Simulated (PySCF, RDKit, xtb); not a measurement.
**CH2ClSi: a search for the lowest isomer**

Task: start from the formula CH2ClSi (odd number of electrons), draw up candidate structures, narrow them down in stages, and characterise the one that lies lowest at 298.15 K.

The funnel: GFN2-xTB relaxations, single points with a density functional, relaxations at B3LYP/6-31G*, harmonic vibrations (at GFN2-xTB), and a last energy at a higher level. All values are calculated.

1 further run of the same task is left out (it didn't finish).

## (1) Candidates

A program enumerates the bonding patterns with one Lewis structure each (two rings at most, one unusual centre or charged pair), with their diastereomers. O–O, O–halogen and N–halogen bonds and N–N–N chains are not drawn. That gives 4 candidates.

| label | SMILES | spin |
| --- | --- | --- |
| c095 | [SiH2]=[C]Cl | doublet |
| c476 | [CH]=[SiH]Cl | doublet |
| c636 | C=[Si]Cl | doublet |
| c838 | [SiH]=CCl | doublet |

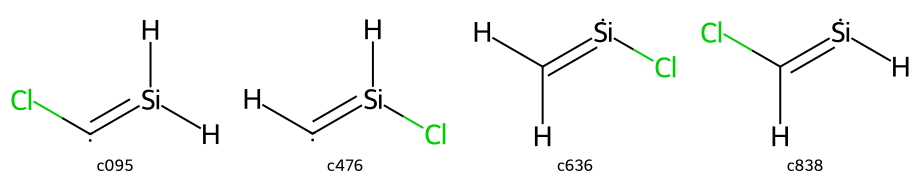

Structural formulas of the candidates.

Candidates are built by distance geometry, with a force field where one applies, in up to four conformers (letters a to d). 10 starts with atoms placed at random are added, to find patterns that the rules miss.

## (2) Cheap relaxation of all starts

All 18 starts are relaxed the same way. One of them, c080 (atoms placed at random), in full:

start.xyz reads:

```xyz
5
c080
C      0.385640     0.849290    -1.487580
Cl    -0.220770    -0.440880    -0.358090
Si    -0.057830    -0.254210     1.645640
H     -0.051470     1.308330     1.160900
H     -0.310550    -1.198820    -1.475560
```

On the command line:

```bash
xtb start.xyz --gfn 2 --opt --uhf 1
```

Log, cut to the lines that bear on the results:

```text
* xtb version 6.7.1
[...]
          :  # basis functions                  26          :
[...]
          :  # electrons                        17          :
[...]
          :  Hamiltonian                  GFN2-xTB          :
[...]
          :  net charge                          0          :
          :  unpaired electrons                  1          :
[...]
   *** convergence criteria satisfied after 53 iterations ***
[...]
   *** GEOMETRY OPTIMIZATION CONVERGED AFTER 45 ITERATIONS ***
[...]
   *** convergence criteria satisfied after 3 iterations ***
[...]
         ::                     SUMMARY                     ::
         :::::::::::::::::::::::::::::::::::::::::::::::::::::
         :: total energy              -9.313401469623 Eh    ::
         :: gradient norm              0.000750152443 Eh/a0 ::
         :: HOMO-LUMO gap              1.596002727874 eV    ::
         ::.................................................::
         :: SCC energy                -9.367726380479 Eh    ::
         :: -> isotropic ES            0.009491060093 Eh    ::
         :: -> anisotropic ES         -0.003347988186 Eh    ::
         :: -> anisotropic XC         -0.002831898988 Eh    ::
         :: -> dispersion             -0.002922833015 Eh    ::
         :: repulsion energy           0.054324910857 Eh    ::
         :: add. restraining           0.000000000000 Eh    ::
         :: total charge               0.000000000000 e     ::
         :::::::::::::::::::::::::::::::::::::::::::::::::::::
[...]
         9        1.0000           -0.3098413              -8.4312 (HOMO)
        10                         -0.2511893              -6.8352 (LUMO)
[...]
          | TOTAL ENERGY               -9.313401469623 Eh   |
          | GRADIENT NORM               0.000750152443 Eh/α |
          | HOMO-LUMO GAP               1.596002727874 eV   |
           -------------------------------------------------
[...]
```

## (3) The minima found

18 of the 18 relaxations converged; the search merged 12 into others by its test of bonds and energy. 6 distinct structures remain:

| label | start | SMILES after | spin | energy (kcal/mol) | note |
| --- | --- | --- | --- | --- | --- |
| c416 | random and drawn | C=[Si]Cl | doublet | 0.0 |  |
| c021 | random and drawn | [CH]=[SiH]Cl | doublet | 13.9 |  |
| c353 | random | [Si]CCl | doublet | 19.0 |  |
| c838b | drawn and random | [SiH]=CCl | doublet | 29.5 |  |
| c095b | drawn | [SiH2]=[C]Cl | doublet | 32.9 |  |
| c161 | random | [CH][SiH].[Cl] | doublet | 52.5 | fell apart |

GFN2-xTB has no spin polarisation, so it can't rank spin states and is rough for open shells.

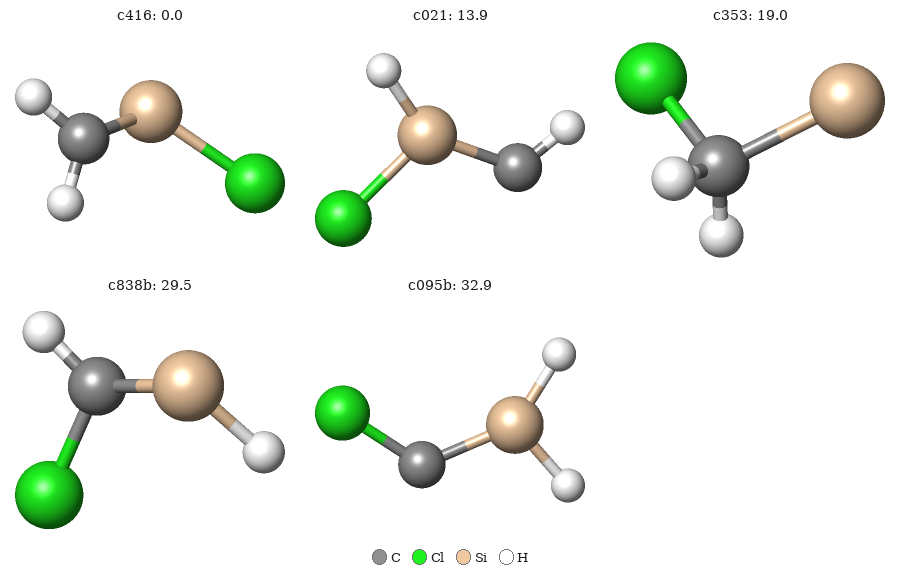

The 5 lowest minima that did not fall apart, with their GFN2-xTB energies in kcal/mol.

## (4) Screening with a density functional

A choice of the minima (the low ones first, few conformers of a pattern, up to a cap) and the lowest that fell apart get a single point at r2SCAN-D4/def2-SVP on the tight-binding geometry, and one at HF/STO-3G for comparison. The first, c416:

geometry.xyz reads:

```xyz
5
CH2ClSi
C      0.311602     0.409762     0.817506
Cl     0.871640    -2.199742    -1.038516
Si     0.029490    -0.348154    -0.776685
H      0.094954    -0.188030     1.696745
H      0.039443     1.446545     0.955740
```

calc.py reads:

```python
# C=[Si]Cl
from pyscf import gto, dft

mol = gto.M(
    atom='geometry.xyz',
    max_memory=3720,
    basis='def2-svp',
    spin=1,
    verbose=3,
)

mf = dft.UKS(mol)
mf.xc = 'r2scan'
mf = mf.density_fit(auxbasis='def2-universal-jkfit')
mf.disp = 'd4'
mf.conv_tol = 1e-09
mf.grids.level = 3
mf.max_cycle = 100
mf.kernel()
if not mf.converged:
    mf = mf.newton().run(mf.mo_coeff, mf.mo_occ)
for _ in range(3):
    mo, _, stable, _ = mf.stability(return_status=True)
    if stable:
        break
    mf.kernel(mf.make_rdm1(mo, mf.mo_occ))

energy = mf.e_tot
print('E(%s) = %.9f' % ('R2SCAN', energy))
```

On the command line:

```bash
OMP_NUM_THREADS=2 python calc.py
```

Log:

```text
WARN: HOMO -0.213629430549486 >= LUMO -0.213629430549487

converged SCF energy = -788.603625007097  <S^2> = 0.82509561  2S+1 = 2.0737363
<class 'pyscf.df.df_jk.DFUKS'> wavefunction is stable in the internal stability analysis
E(R2SCAN) = -788.603625007
```

Run time: 60 s. Hardware: 2 threads of Intel Xeon Platinum 8259CL at 2.50GHz (Skylake/Cascade Lake), shared host; peak memory 0.42 GiB.

Relative energies in kcal/mol, each column from its lowest structure that stays in one piece:

| label | SMILES | spin | GFN2-xTB | HF/STO-3G | r2SCAN-D4/def2-SVP |
| --- | --- | --- | --- | --- | --- |
| c416 | C=[Si]Cl | doublet | 0.0 | 0.0 | 0.0 |
| c353 | [Si]CCl | doublet | 19.0 | 25.9 | 29.1 |
| c021 | [CH]=[SiH]Cl | doublet | 13.9 | 66.1 | 37.0 |
| c838b | [SiH]=CCl | doublet | 29.5 | 43.6 | 39.1 |
| c161 | [CH][SiH].[Cl] | doublet | 52.5 | 138.5 | 104.0 |

(Continued in part 2 of 3.)
